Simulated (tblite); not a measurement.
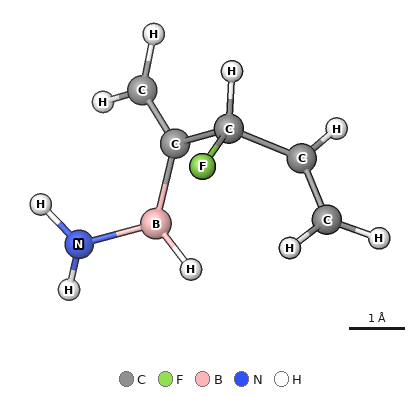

**Figure 1.** The input geometry (ball-and-stick view, seen at a tilt). Bond lengths as drawn: B–C 1.58 Å, B–H 1.20 Å, B–N 1.49 Å, C–C 1.33 to 1.50 Å, C–F 1.39 Å, C–H 1.05 to 1.11 Å and H–N 1.02 Å.

**Run report: C₅H₉BFN, geometry relaxation (part 1 of 4)**

- system: C₅H₉BFN
- method: GFN2-xTB geometry optimisation, gas phase (tblite 0.8.0)

It belongs to a series of runs on one base structure; here: H on C replaced by vinyl.

**Log**
```
step      E/eV     max force
  0    -656.06596    3.211
  1    -656.38123    1.888
  2    -656.54365    1.734
  3    -656.64990    0.805
  4    -656.71044    0.636
  5    -656.75866    0.507
  6    -656.77717    0.506
  7    -656.80642    0.390
  8    -656.82437    0.491
  9    -656.84306    0.363
 10    -656.85843    0.324
 11    -656.86988    0.303
 12    -656.87838    0.239
 13    -656.88358    0.159
 14    -656.88673    0.125
 15    -656.88918    0.116
 16    -656.89119    0.122
 17    -656.89267    0.104
 18    -656.89369    0.093
 19    -656.89446    0.086
 20    -656.89524    0.083
 21    -656.89611    0.081
 22    -656.89702    0.073
 23    -656.89792    0.087
 24    -656.89885    0.090
 25    -656.89981    0.079
 26    -656.90071    0.071
 27    -656.90147    0.070
 28    -656.90216    0.075
 29    -656.90286    0.072
 30    -656.90355    0.074
 31    -656.90418    0.082
 32    -656.90476    0.070
 33    -656.90538    0.073
 34    -656.90612    0.080
 35    -656.90691    0.079
 36    -656.90766    0.080
 37    -656.90832    0.066
 38    -656.90891    0.066
 39    -656.90943    0.061
 40    -656.90982    0.052
 41    -656.91011    0.050
 42    -656.91040    0.049
 43    -656.91075    0.054
 44    -656.91112    0.053
 45    -656.91144    0.046
 46    -656.91169    0.045
 47    -656.91193    0.042
 48    -656.91219    0.039
 49    -656.91244    0.035
 50    -656.91270    0.039
 51    -656.91302    0.052
 52    -656.91343    0.065
 53    -656.91387    0.061
 54    -656.91428    0.051
 55    -656.91465    0.051
 56    -656.91505    0.059
 57    -656.91555    0.058
 58    -656.91607    0.050
 59    -656.91653    0.056
 60    -656.91700    0.049
 61    -656.91754    0.053
 62    -656.91809    0.048
 63    -656.91849    0.042
 64    -656.91872    0.040
 65    -656.91887    0.037
 66    -656.91903    0.033
 67    -656.91923    0.023
 68    -656.91938    0.026
 69    -656.91947    0.024
 70    -656.91957    0.022
 71    -656.91970    0.022
 72    -656.91986    0.025
 73    -656.91999    0.025
 74    -656.92007    0.021
 75    -656.92014    0.019
 76    -656.92024    0.018
 77    -656.92033    0.018
 78    -656.92041    0.014
 79    -656.92044    0.013
 80    -656.92046    0.013
 81    -656.92048    0.012
 82    -656.92050    0.010
 83    -656.92051    0.008
```

**Trajectory as extended XYZ (Å, eV, eV/Å), 48 of the 84 frames kept, from step=0 to step=83**
```
17
Properties=species:S:1:pos:R:3:forces:R:3 step=0 energy=-656.06596
C     2.4876   -1.0666    0.3327   -1.6450   1.5540   0.6030
C     1.9401    0.1260    0.0209    1.3680  -1.3290  -0.4390
C     0.8761    0.7521    0.8404   -0.3560  -0.6500  -0.0090
F     0.7983    0.0290    2.0191    0.0910   0.3570   0.6730
C    -0.4844    0.6111    0.2257   -1.2490   0.0530  -1.0500
C    -1.2117    1.6727   -0.1242    0.1860   0.3040   0.1340
B    -1.1057   -0.8093   -0.0611   -1.6040  -1.1840   2.5170
N    -2.5424   -1.0700    0.2367    2.4820   0.9290  -1.0670
H     2.0898   -1.5781    1.2286    0.6730   0.1250  -0.8560
H     3.2460   -1.4648   -0.2821    0.4830  -0.5160  -0.1610
H     2.3067    0.6668   -0.8577   -0.3430  -0.0540   0.3830
H     1.1202    1.7855    1.0722    0.0080   0.2890   0.2740
H    -2.2022    1.5564   -0.5653    0.4690   0.2010   0.1690
H    -0.8319    2.6768    0.0386   -0.2720   0.0090  -0.1550
H    -0.3744   -1.7287    0.1630   -0.4180   0.0950  -1.0580
H    -3.0041   -1.8579   -0.2114    0.0510   0.4740   0.6260
H    -3.1149   -0.2888    0.5632    0.0750  -0.6580  -0.5840
17
Properties=species:S:1:pos:R:3:forces:R:3 step=2 energy=-656.54365
C     2.4666   -1.0559    0.3447    0.3940   0.4870  -0.9510
C     1.9597    0.1205    0.0053   -0.3020  -0.5640   0.7150
C     0.8645    0.7320    0.8356   -0.2220   0.1490  -0.1330
F     0.8007    0.0429    2.0418    0.0090   0.3110   0.1620
C    -0.5166    0.6034    0.1972   -0.0050  -0.0680   0.1640
C    -1.2116    1.6878   -0.1229    0.0720  -0.2150   0.0150
B    -1.1441   -0.8431    0.0255    1.4370   0.2380   0.9400
N    -2.4821   -1.0433    0.1992   -1.5350  -0.0260  -0.3490
H     2.1106   -1.5754    1.2033    0.0670  -0.2980   0.1900
H     3.2505   -1.4772   -0.2767   -0.1650  -0.1370   0.3560
H     2.2960    0.6653   -0.8465    0.0250   0.2960  -0.3350
H     1.1190    1.7895    1.0803   -0.2170  -0.4110  -0.0210
H    -2.1868    1.5649   -0.5598   -0.0730   0.2520  -0.0490
H    -0.8403    2.6799    0.0331    0.0130   0.3440  -0.0950
H    -0.3886   -1.7284    0.1237   -0.0920  -0.3640  -0.7450
H    -2.9966   -1.8371   -0.1842    0.3520   0.2380   0.6200
H    -3.1080   -0.3137    0.5401    0.2420  -0.2330  -0.4860
17
Properties=species:S:1:pos:R:3:forces:R:3 step=4 energy=-656.71044
C     2.4749   -1.0509    0.3253   -0.1030  -0.0340   0.1310
C     1.9507    0.1163    0.0148   -0.1150   0.0730  -0.1520
C     0.8508    0.7282    0.8307    0.0250   0.0590   0.2050
F     0.8012    0.0634    2.0582   -0.0630   0.1990   0.0240
C    -0.5257    0.5972    0.1962    0.2740   0.1830   0.5440
C    -1.2095    1.6890   -0.1223    0.0270   0.0120  -0.0090
B    -1.1215   -0.8485    0.1033    0.0880   0.0690   0.0840
N    -2.4884   -1.0276    0.1671    0.2190   0.0730  -0.0740
H     2.1255   -1.5838    1.1941    0.1200  -0.0930  -0.0700
H     3.2492   -1.4899   -0.2625    0.2580  -0.1850  -0.1140
H     2.2893    0.6739   -0.8496   -0.1670   0.0590   0.0850
H     1.1087    1.7738    1.0820   -0.1660  -0.1190  -0.0910
H    -2.1843    1.5800   -0.5600   -0.1440   0.1830  -0.0660
H    -0.8435    2.6939    0.0259    0.0370  -0.0020  -0.1300
H    -0.3958   -1.7481    0.0740    0.0900  -0.4230  -0.4070
H    -2.9854   -1.8302   -0.1500   -0.0680  -0.5730   0.1670
H    -3.1032   -0.3246    0.5124   -0.3120   0.5180  -0.1290
17
Properties=species:S:1:pos:R:3:forces:R:3 step=5 energy=-656.75866
C     2.4761   -1.0497    0.3197   -0.0640  -0.0630   0.1220
C     1.9430    0.1168    0.0148    0.0380  -0.0440  -0.1980
C     0.8448    0.7280    0.8342    0.2250  -0.0480   0.2320
F     0.7996    0.0791    2.0669   -0.0330   0.0500   0.1150
C    -0.5223    0.5994    0.2114   -0.0890   0.2470   0.3830
C    -1.2078    1.6900   -0.1223    0.0290  -0.0130   0.0230
B    -1.1081   -0.8493    0.1439   -0.2650  -0.2320  -0.3650
N    -2.4849   -1.0178    0.1492    0.1940   0.0130   0.1010
H     2.1363   -1.5905    1.1875    0.0580  -0.0530  -0.0360
H     3.2560   -1.5013   -0.2588    0.1430  -0.0280  -0.1100
H     2.2812    0.6798   -0.8486   -0.1950   0.0250   0.1270
H     1.0989    1.7627    1.0802   -0.0310   0.2570  -0.0450
H    -2.1872    1.5927   -0.5620   -0.0080   0.1030   0.0020
H    -0.8440    2.7006    0.0186    0.0580  -0.1220  -0.1440
H    -0.3968   -1.7700    0.0380   -0.0530  -0.1060  -0.2040
H    -2.9819   -1.8433   -0.1285    0.1080  -0.2960   0.2040
H    -3.1098   -0.3151    0.4952   -0.1150   0.3120  -0.2050
17
Properties=species:S:1:pos:R:3:forces:R:3 step=7 energy=-656.80642
C     2.4781   -1.0529    0.3166    0.1170  -0.1030  -0.0750
C     1.9365    0.1107    0.0096   -0.0080  -0.0810   0.1570
C     0.8528    0.7281    0.8503   -0.0390   0.0520   0.0390
F     0.7976    0.0938    2.0827    0.1310  -0.0420   0.2340
C    -0.5244    0.6078    0.2488   -0.3230  -0.0990  -0.0960
C    -1.2069    1.6918   -0.1215    0.0900  -0.1850   0.1230
B    -1.1070   -0.8591    0.1483   -0.0910   0.0110  -0.3550
N    -2.4831   -1.0127    0.1443   -0.2110  -0.1200   0.1640
H     2.1473   -1.6003    1.1825    0.0130  -0.0230   0.0080
H     3.2673   -1.5101   -0.2609   -0.0800   0.1210  -0.0130
H     2.2629    0.6880   -0.8431   -0.1260   0.0290  -0.0010
H     1.0902    1.7707    1.0759    0.1190   0.2400   0.0080
H    -2.1894    1.6091   -0.5630    0.0840  -0.0010   0.0520
H    -0.8393    2.6995    0.0031    0.1180  -0.0030  -0.1050
H    -0.4021   -1.7929   -0.0034   -0.1890   0.1680  -0.0800
H    -2.9690   -1.8686   -0.0958    0.2040   0.1570   0.2580
H    -3.1184   -0.2907    0.4650    0.1910  -0.1220  -0.3180
17
Properties=species:S:1:pos:R:3:forces:R:3 step=9 energy=-656.84306
C     2.4832   -1.0601    0.3131    0.0300   0.0240  -0.0660
C     1.9311    0.1018    0.0134   -0.0940   0.0850   0.2740
C     0.8565    0.7318    0.8680   -0.2440   0.0300  -0.0220
F     0.8042    0.1038    2.1076    0.2030   0.0750   0.0900
C    -0.5372    0.6051    0.2779    0.0150  -0.1860  -0.3110
C    -1.2046    1.6886   -0.1154    0.0490  -0.0900   0.0960
B    -1.1158   -0.8650    0.1249    0.1340   0.1930  -0.0610
N    -2.4862   -1.0156    0.1523   -0.1310  -0.1060   0.0620
H     2.1568   -1.6097    1.1791    0.0210  -0.0270   0.0230
H     3.2743   -1.5102   -0.2666   -0.0980   0.1130  -0.0360
H     2.2394    0.6953   -0.8370   -0.0840  -0.0580   0.0160
H     1.0902    1.7906    1.0721    0.0850  -0.1280   0.0100
H    -2.1863    1.6218   -0.5606    0.0640  -0.0660   0.0440
H    -0.8276    2.6954   -0.0161    0.1380   0.0020  -0.0220
H    -0.4169   -1.8019   -0.0404   -0.1780   0.2170  -0.0630
H    -2.9501   -1.8867   -0.0560   -0.0200   0.0990   0.1740
H    -3.1178   -0.2729    0.4232    0.1090  -0.1770  -0.2080
17
Properties=species:S:1:pos:R:3:forces:R:3 step=11 energy=-656.86988
C     2.4848   -1.0619    0.3097   -0.1110   0.0770   0.1040
C     1.9233    0.1009    0.0298   -0.0520   0.1130   0.0310
C     0.8459    0.7337    0.8805    0.0240  -0.0690   0.0300
F     0.8209    0.1175    2.1310    0.0620   0.1330  -0.0500
C    -0.5435    0.5935    0.2803    0.2150   0.1510  -0.1500
C    -1.2010    1.6847   -0.1066    0.0540   0.0050  -0.0220
B    -1.1200   -0.8609    0.1082    0.0390   0.0580   0.0360
N    -2.4863   -1.0214    0.1597    0.0980  -0.0390  -0.0250
H     2.1665   -1.6180    1.1765    0.0440  -0.0140  -0.0010
H     3.2744   -1.5038   -0.2742   -0.0630   0.1070  -0.0870
H     2.2158    0.6959   -0.8294   -0.0730  -0.0950   0.0890
H     1.0942    1.7962    1.0702   -0.0480  -0.2360   0.0010
H    -2.1794    1.6271   -0.5559   -0.0060  -0.0750  -0.0030
H    -0.8109    2.6907   -0.0311    0.1100  -0.0710   0.0670
H    -0.4382   -1.7958   -0.0734    0.0040   0.0610  -0.0550
H    -2.9399   -1.8970   -0.0159   -0.1770  -0.1280   0.0720
H    -3.1137   -0.2692    0.3801   -0.1230   0.0230  -0.0390
17
Properties=species:S:1:pos:R:3:forces:R:3 step=12 energy=-656.87838
C     2.4831   -1.0602    0.3101   -0.0850   0.0500   0.1080
C     1.9189    0.1030    0.0377    0.0020   0.0200  -0.0580
C     0.8418    0.7327    0.8852    0.1390  -0.0650   0.0240
F     0.8290    0.1261    2.1388   -0.0210   0.0850  -0.0310
C    -0.5405    0.5915    0.2763    0.1510   0.1790  -0.0460
C    -1.1987    1.6839   -0.1040    0.0580   0.0330  -0.0780
B    -1.1196   -0.8575    0.1043   -0.0510  -0.0150   0.0230
N    -2.4851   -1.0247    0.1614    0.0740   0.0110  -0.0320
H     2.1713   -1.6215    1.1755    0.0370  -0.0110   0.0120
H     3.2722   -1.4985   -0.2787   -0.0830   0.1230  -0.0750
H     2.2054    0.6938   -0.8247   -0.0520  -0.0540   0.0590
H     1.0947    1.7919    1.0697   -0.0670  -0.1250   0.0110
H    -2.1766    1.6270   -0.5541   -0.0060  -0.0650  -0.0150
H    -0.8019    2.6874   -0.0348    0.0880  -0.0550   0.0900
H    -0.4464   -1.7916   -0.0873    0.0920  -0.0160  -0.0430
H    -2.9403   -1.9028    0.0014   -0.1470  -0.1180   0.0530
H    -3.1144   -0.2686    0.3626   -0.1290   0.0220  -0.0030
17
Properties=species:S:1:pos:R:3:forces:R:3 step=14 energy=-656.88673
C     2.4794   -1.0571    0.3141    0.0200  -0.0320   0.0300
C     1.9149    0.1045    0.0437    0.0250  -0.0610  -0.0440
C     0.8438    0.7298    0.8896    0.0640   0.0070  -0.0110
F     0.8351    0.1367    2.1452   -0.0780  -0.0200   0.0360
C    -0.5319    0.5946    0.2700   -0.0340  -0.0140   0.0310
C    -1.1938    1.6850   -0.1060    0.0670   0.0110  -0.0810
B    -1.1201   -0.8542    0.1010   -0.0440  -0.0500  -0.0090
N    -2.4851   -1.0283    0.1618   -0.0600   0.0240  -0.0280
H     2.1769   -1.6253    1.1764    0.0190  -0.0120   0.0540
H     3.2647   -1.4867   -0.2861   -0.0700   0.0870  -0.0560
H     2.1942    0.6901   -0.8193   -0.0040   0.0230  -0.0470
H     1.0928    1.7839    1.0702   -0.0140   0.0890   0.0260
H    -2.1736    1.6235   -0.5530    0.0380  -0.0250  -0.0190
H    -0.7891    2.6830   -0.0334    0.0500   0.0320   0.0720
H    -0.4490   -1.7877   -0.1011    0.1060  -0.0250  -0.0140
H    -2.9464   -1.9105    0.0201   -0.0280   0.0090   0.0490
H    -3.1199   -0.2692    0.3464   -0.0560  -0.0410   0.0110
17
Properties=species:S:1:pos:R:3:forces:R:3 step=16 energy=-656.89119
C     2.4782   -1.0574    0.3189    0.0310  -0.0100  -0.0400
C     1.9144    0.1024    0.0438   -0.0170  -0.0010   0.0420
C     0.8485    0.7291    0.8911   -0.0910   0.0540   0.0040
F     0.8325    0.1402    2.1491   -0.0500  -0.0340   0.0070
C    -0.5283    0.5955    0.2683   -0.0610  -0.1040   0.0170
C    -1.1867    1.6862   -0.1126    0.0480  -0.0160  -0.0110
B    -1.1226   -0.8554    0.0974    0.0110  -0.0280  -0.0030
N    -2.4887   -1.0298    0.1603   -0.0480   0.0190  -0.0230
H     2.1806   -1.6276    1.1810    0.0270  -0.0050   0.0490
H     3.2566   -1.4750   -0.2945    0.0020  -0.0150  -0.0520
H     2.1891    0.6890   -0.8198    0.0110   0.0030  -0.0550
H     1.0909    1.7849    1.0721    0.0150   0.0770   0.0140
H    -2.1694    1.6194   -0.5541    0.0800   0.0250  -0.0280
H    -0.7794    2.6825   -0.0268    0.0110   0.0290   0.0240
H    -0.4426   -1.7865   -0.1067    0.0230   0.0240   0.0060
H    -2.9526   -1.9138    0.0308    0.0150   0.0340   0.0350
H    -3.1275   -0.2718    0.3413   -0.0060  -0.0530   0.0130
17
Properties=species:S:1:pos:R:3:forces:R:3 step=18 energy=-656.89369
C     2.4784   -1.0581    0.3202   -0.0070   0.0300  -0.0320
C     1.9128    0.1017    0.0457   -0.0270   0.0400   0.0380
C     0.8465    0.7312    0.8935   -0.0510   0.0120   0.0230
F     0.8282    0.1415    2.1526   -0.0270  -0.0070  -0.0260
C    -0.5296    0.5916    0.2691    0.0040  -0.0060   0.0040
C    -1.1791    1.6859   -0.1168    0.0070  -0.0100   0.0310
B    -1.1247   -0.8584    0.0953    0.0060   0.0050   0.0000
N    -2.4920   -1.0302    0.1575    0.0180   0.0060  -0.0110
H     2.1858   -1.6293    1.1856    0.0520   0.0270  -0.0140
H     3.2521   -1.4690   -0.3033    0.0100  -0.0490  -0.0220
H     2.1849    0.6880   -0.8220   -0.0110  -0.0430   0.0120
H     1.0901    1.7897    1.0740   -0.0160  -0.0150   0.0010
H    -2.1618    1.6193   -0.5568    0.0580   0.0480  -0.0550
H    -0.7722    2.6831   -0.0222   -0.0010  -0.0250   0.0010
H    -0.4380   -1.7849   -0.1120   -0.0170   0.0190   0.0190
H    -2.9551   -1.9151    0.0417    0.0000  -0.0210   0.0080
H    -3.1334   -0.2750    0.3372    0.0020  -0.0120   0.0250
17
Properties=species:S:1:pos:R:3:forces:R:3 step=19 energy=-656.89446
C     2.4785   -1.0577    0.3196   -0.0130   0.0290  -0.0160
C     1.9115    0.1024    0.0474   -0.0130   0.0270   0.0130
C     0.8443    0.7323    0.8949    0.0020  -0.0140   0.0210
F     0.8262    0.1419    2.1535   -0.0230  -0.0030  -0.0150
C    -0.5304    0.5899    0.2697    0.0220   0.0360   0.0030
C    -1.1765    1.6856   -0.1172   -0.0110   0.0010   0.0280
B    -1.1251   -0.8595    0.0951   -0.0050   0.0170  -0.0050
N    -2.4927   -1.0301    0.1561    0.0260  -0.0180  -0.0040
H     2.1890   -1.6293    1.1867    0.0570   0.0370  -0.0340
H     3.2511   -1.4687   -0.3065   -0.0080  -0.0350  -0.0060
H     2.1831    0.6867   -0.8225   -0.0220  -0.0420   0.0290
H     1.0894    1.7912    1.0747   -0.0320  -0.0340   0.0020
H    -2.1577    1.6207   -0.5590    0.0310   0.0450  -0.0670
H    -0.7700    2.6828   -0.0209    0.0070  -0.0330   0.0020
H    -0.4373   -1.7840   -0.1139   -0.0180   0.0050   0.0220
H    -2.9555   -1.9158    0.0459    0.0000  -0.0280  -0.0020
H    -3.1351   -0.2764    0.3359   -0.0010   0.0100   0.0290
```

Time and hardware: the GFN2-xTB geometry optimisation behind this (17 atoms in its input) took 0.77 s of wall time on one thread of Intel Xeon Platinum 8259CL, with a peak memory of 0.18 GiB. The host was shared with other jobs.
